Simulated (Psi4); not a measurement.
**C2H5NO (N-methylformamide) at BLYP/cc-pVDZ**

What is the energy change on altering one bond length of C2H5NO (N-methylformamide) at BLYP/cc-pVDZ? The job is set up through a Python script.

Program for the calculation: Psi4 1.11.

4 further runs of the same task are left out: 2 that didn't finish, 2 set aside as unsound or not needed.

### 1 The structure to begin with

The species is C2H5NO (9 atoms), meant as a singlet with charge 0. SMILES: `CNC=O`. The coordinates come from a PBE0-D4/def2-TZVP relaxation. This is one conformer, not always the lowest.

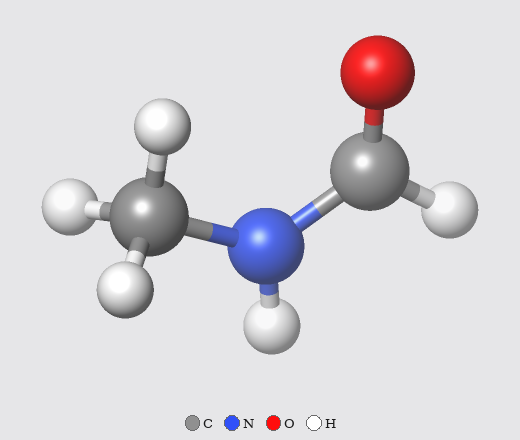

The structure, seen from a chosen angle (carbon grey, nitrogen blue, oxygen red, hydrogen white).

### 2 Energy and gradient at BLYP/cc-pVDZ

Contents of c2h5no.xyz:

```xyz
9
C2H5NO
C     -0.320000     0.595900    -0.882400
N     -0.338700    -0.404500     0.154300
C      0.657300    -0.546900     1.055200
O      1.660900     0.125800     1.103700
H     -0.361800     0.139400    -1.874400
H     -1.155500     1.292800    -0.777800
H      0.613100     1.148900    -0.787900
H     -1.123200    -1.028900     0.223800
H      0.456500    -1.368700     1.768300
```

Contents of calc.py:

```python
import psi4

psi4.set_memory('1600 MB')
psi4.set_num_threads(1)
psi4.set_output_file('c2h5no.out', False)

with open('c2h5no.xyz') as f:
    atoms = ''.join(f.readlines()[2:])
geom = psi4.geometry('0 1\n' + atoms + 'symmetry c1')

psi4.set_options({
    'basis': 'cc-pVDZ',
    'puream': True,
    'e_convergence': 1e-09,
    'd_convergence': 1e-08,
    'scf_type': 'pk',
    'dft_radial_points': 99,
    'dft_spherical_points': 590,
})

energy_value, wavefunction = psi4.gradient('BLYP', return_wfn=True)
psi4.oeprop(wavefunction, 'WIBERG_LOWDIN_INDICES', 'MAYER_INDICES', 'DIPOLE', title='BLYP')
print('gradient / Eh bohr^-1')
print(energy_value.np.round(6))
print(f'energy = {wavefunction.energy():.10f} Eh')
for k, v in sorted(psi4.core.scalar_variables().items()):
    print(f'{k:45s} {v:18.10f}')
```

Launch:

```console
$ python calc.py
```

c2h5no.out:

```text
[...]
  Running in c1 symmetry.
[...]
  Nuclear repulsion =  122.004319125453534
[...]
  Multiplicity = 1
[...]
  Nalpha       = 16
  Nbeta        = 16
[...]
    Number of basis functions: 81
[...]
   @RKS iter   1:  -208.73876547241804   -1.31686e-02   1.12319e-02 DIIS/ADIIS
[...]
   @RKS iter  12:  -209.13613805593221   -3.08944e-11   4.82064e-09 DIIS
[...]
    Orbital Energies [Eh]
    ---------------------
    Doubly Occupied:
       1A    -18.748172     2A    -14.048007     3A    -10.005410
       4A     -9.956293     5A     -0.933024     6A     -0.836031
       7A     -0.643491     8A     -0.527128     9A     -0.480841
      10A     -0.399887    11A     -0.397487    12A     -0.352475
      13A     -0.334332    14A     -0.326793    15A     -0.208196
      16A     -0.194534
[...]
  @RKS Final Energy:  -209.13613805593221
   => Energetics <=
    Nuclear Repulsion Energy =            122.0043191254535344
    One-Electron Energy =                -525.2317531039825553
    Two-Electron Energy =                 222.2849281361833391
    DFT Exchange-Correlation Energy =     -28.1936322135865289
    Empirical Dispersion Energy =           0.0000000000000000
    VV10 Nonlocal Energy =                  0.0000000000000000
    Total Energy =                       -209.1361380559322072
[...]
  -Total Gradient:
     Atom            X                  Y                   Z
    ------   -----------------  -----------------  -----------------
       1        0.001113750498    -0.001525051136     0.002455778534
       2        0.007166462066     0.000072661947     0.005437189113
       3        0.007499105949     0.012543099692    -0.007586489541
       4       -0.031628680298    -0.020878918312    -0.001832950468
       5        0.000842389972     0.003928366700     0.011046221371
       6        0.008846349174    -0.007726789688    -0.000020778991
       7       -0.009350531091    -0.005405266074    -0.001148295055
       8        0.011537484514     0.008682489542    -0.000506392870
       9        0.003977168579     0.010307757876    -0.007839895631
[...]
 Multipole Moments:
 ------------------------------------------------------------------------------------
     Multipole            Electronic (a.u.)      Nuclear  (a.u.)        Total (a.u.)
 ------------------------------------------------------------------------------------
 L = 1.  Multiply by 2.5417464519 to convert [e a0] to [Debye]
 Dipole X            :          2.1402012           -3.3928353           -1.2526341
 Dipole Y            :         -0.8187488            0.4024922           -0.4162566
 Dipole Z            :          2.4706650           -2.9752147           -0.5045496
 Magnitude           :                                                    1.4131285
[...]
```

Standard output:

```text
gradient / Eh bohr^-1
[[ 1.1140e-03 -1.5250e-03  2.4560e-03]
 [ 7.1660e-03  7.3000e-05  5.4370e-03]
 [ 7.4990e-03  1.2543e-02 -7.5860e-03]
 [-3.1629e-02 -2.0879e-02 -1.8330e-03]
 [ 8.4200e-04  3.9280e-03  1.1046e-02]
 [ 8.8460e-03 -7.7270e-03 -2.1000e-05]
 [-9.3510e-03 -5.4050e-03 -1.1480e-03]
 [ 1.1537e-02  8.6820e-03 -5.0600e-04]
 [ 3.9770e-03  1.0308e-02 -7.8400e-03]]
energy = -209.1361380559 Eh
CURRENT ENERGY                                   -209.1361380559
CURRENT REFERENCE ENERGY                         -209.1361380559
DD SOLVATION ENERGY                                 0.0000000000
DFT FUNCTIONAL TOTAL ENERGY                      -209.1361380559
DFT TOTAL ENERGY                                 -209.1361380559
DFT VV10 ENERGY                                     0.0000000000
DFT XC ENERGY                                     -28.1936322136
GRID ELECTRONS ALPHA                               15.9999996870
GRID ELECTRONS BETA                                15.9999996870
GRID ELECTRONS TOTAL                               31.9999993740
NUCLEAR REPULSION ENERGY                          122.0043191255
ONE-ELECTRON ENERGY                              -525.2317531040
PCM POLARIZATION ENERGY                             0.0000000000
PE ENERGY                                           0.0000000000
SCF ITERATION ENERGY                             -209.1361380559
SCF ITERATIONS                                     12.0000000000
SCF TOTAL ENERGY                                 -209.1361380559
TWO-ELECTRON ENERGY                               222.2849281362
XC GRID RADIAL POINTS                              99.0000000000
XC GRID SPHERICAL POINTS                          590.0000000000
XC GRID TOTAL POINTS                           495801.0000000000
```

It took 24 s on 1 thread of Intel Xeon Platinum 8488C (Sapphire Rapids), shared host; peak memory 0.87 GiB.

### 3 The distorted shape: the energy at BLYP/cc-pVDZ

Contents of run.py:

```python
import psi4

psi4.set_memory('1600 MB')
psi4.set_num_threads(1)
psi4.core.set_output_file('psi4.out', False)

molecule = psi4.geometry("""
C
N 1 1.440797
C 2 2.430899 1 122.93048
O 3 1.209169 2 125.46519 1 -0.06988
H 1 1.092796 2 111.2611 3 120.12524
H 1 1.09301 5 108.90381 2 -123.09428
H 1 1.088768 5 108.88956 6 -118.5537
H 2 1.00506 1 119.42266 7 -179.25434
H 3 1.10643 4 122.54724 2 179.97442
units angstrom
symmetry c1
""")

psi4.set_options({
    'basis': 'cc-pVDZ',
    'puream': True,
    'e_convergence': 1e-09,
    'd_convergence': 1e-08,
    'scf_type': 'pk',
    'dft_radial_points': 99,
    'dft_spherical_points': 590,
})

e_tot = psi4.energy("blyp", molecule=molecule)
print(f'total energy {e_tot:.8f} hartree = {e_tot * 27.211386:.5f} eV')
```

Launch:

```console
$ python run.py
```

psi4.out:

```text
[...]
  Running in c1 symmetry.
[...]
  Nuclear repulsion =  102.447586260833674
[...]
  Multiplicity = 1
[...]
  Nalpha       = 16
  Nbeta        = 16
[...]
    Number of basis functions: 81
[...]
   @RKS iter   1:  -208.34656133791228   -1.82461e-01   1.30089e-02 ADIIS/DIIS
[...]
   @RKS iter  16:  -208.98475153720869   -2.55795e-12   4.36156e-09 DIIS
[...]
    Orbital Energies [Eh]
    ---------------------
    Doubly Occupied:
       1A    -18.865136     2A    -13.986981     3A    -10.066083
       4A     -9.930084     5A     -1.000660     6A     -0.735566
       7A     -0.562481     8A     -0.551952     9A     -0.434771
      10A     -0.388360    11A     -0.379084    12A     -0.364761
      13A     -0.350570    14A     -0.332088    15A     -0.217076
      16A     -0.132341
[...]
  @RKS Final Energy:  -208.98475153720869
   => Energetics <=
    Nuclear Repulsion Energy =            102.4475862608336740
    One-Electron Energy =                -486.1712571244631249
    Two-Electron Energy =                 202.6759038177920047
    DFT Exchange-Correlation Energy =     -27.9369844913712875
    Empirical Dispersion Energy =           0.0000000000000000
    VV10 Nonlocal Energy =                  0.0000000000000000
    Total Energy =                       -208.9847515372086946
[...]
 Multipole Moments:
 ------------------------------------------------------------------------------------
     Multipole            Electronic (a.u.)      Nuclear  (a.u.)        Total (a.u.)
 ------------------------------------------------------------------------------------
 L = 1.  Multiply by 2.5417464519 to convert [e a0] to [Debye]
 Dipole X            :         -0.0041654            0.0042318            0.0000664
 Dipole Y            :         -4.9219326            5.0918075            0.1698750
 Dipole Z            :          3.8371500           -3.1757504            0.6613996
 Magnitude           :                                                    0.6828667
[...]
```

Standard output:

```text
total energy -208.98475154 hartree = -5686.76474 eV
```

Run time: 20 s. Hardware: 1 thread of Intel Xeon Platinum 8488C (Sapphire Rapids), shared host; peak memory 0.83 GiB.

### 4 What came out

Level: BLYP/cc-pVDZ.

```
                                                         quantity          value
                                        first shape: total energy  -209.13614 Eh
                                       first shape: dipole moment         3.59 D
                                         first shape: HOMO energy       -5.29 eV
                                         first shape: LUMO energy        0.20 eV
                                       first shape: HOMO–LUMO gap        5.49 eV
                            first shape: largest force on an atom     1.951 eV/Å
                                    distorted shape: total energy  -208.98475 Eh
                                   distorted shape: dipole moment         1.74 D
                                     distorted shape: HOMO energy       -3.60 eV
                                     distorted shape: LUMO energy       -3.13 eV
                                   distorted shape: HOMO–LUMO gap        0.47 eV
energy change with the N2–C3 bond stretched from 1.351 to 2.431 Å       4.119 eV
```

In words: One bond (distorted shape) is far stretched, which a spin-restricted single reference describes badly; a broken-symmetry solution may lie lower. With the N2–C3 bond stretched from 1.351 to 2.431 Å the energy rises by 4.12 eV (95 kcal/mol). The first shape isn't relaxed at this level, so the change isn't measured from a minimum. A restricted reference can't describe the breaking bond well at this length. The largest force (first shape) is 1.95 eV/Å: the shape isn't a stationary point for this species at this level.
